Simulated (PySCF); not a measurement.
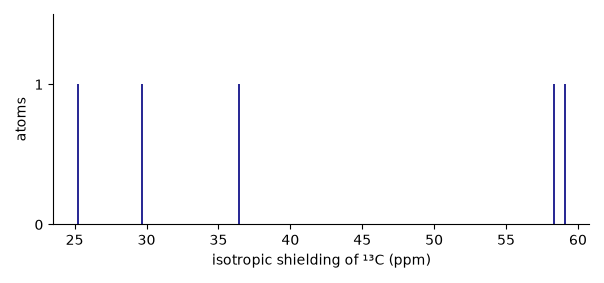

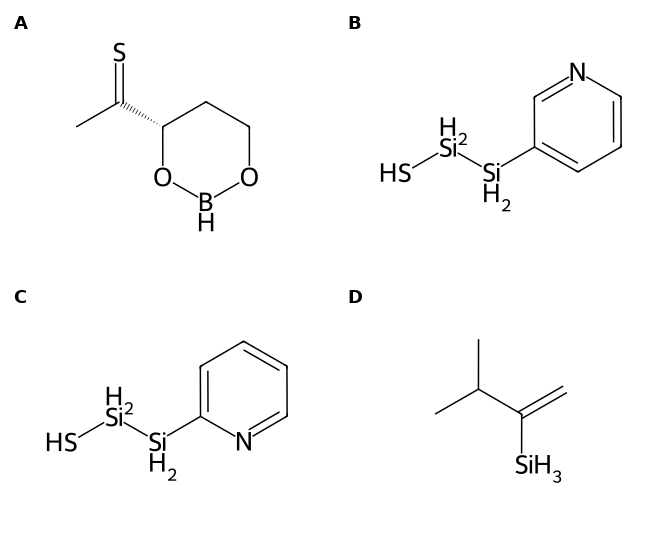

The sticks are computed shieldings of one of the molecules, for one fixed geometry (GFN2-xTB) with near-equal lines merged to their mean. Low shielding means a high chemical shift. Method: GIAO PBE0/pcSseg-1 NMR shielding, non-relativistic, gas phase (PySCF 2.14.0).

Match the spectrum to a structure.

B, `S[SiH2][SiH2]c1cccnc1`. Its 5 C atoms give lines at 25.2, 29.7, 36.4, 58.3, 59.1 ppm.

The geometry is semi-empirical. Around B, Si such bond lengths and angles can be off by a tenth of an ångström or more and by several degrees, and values that hang on the shape move with them.

Run times: 4 timed runs behind this (PBE0/pcSseg-1 NMR shielding; inputs of 18 atoms) took 54 s to 1.7 min of wall time each, on one thread of Arm Neoverse N1. The hosts were shared with other jobs, which can slow a run.
